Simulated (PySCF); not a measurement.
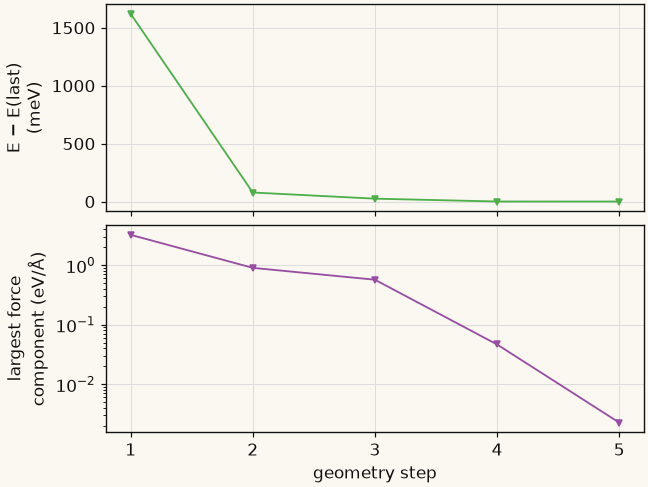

History of a geometry optimisation. The start has point group Td, which is kept. A held symmetry can leave a saddle point.

MoF4 molecule, multiplicity 3; PySCF 2.14.0, UKS-based PBE0, Mo def2-SVP with ECP28, F def2-SVP; non-relativistic Hamiltonian with scalar-relativistic core potentials; density fitting.

How did the optimisation end?

The optimisation met its thresholds at geometry 5, counting the start as the first. The energy fell by about 1600 meV from the first step to the last. The largest force component goes from about 3.2 eV/Å at the start to 2.3 × 10⁻³ eV/Å at the end.

The PySCF run behind this (5 atoms in its input) took 7.7 s on 4 threads (processor not recorded).
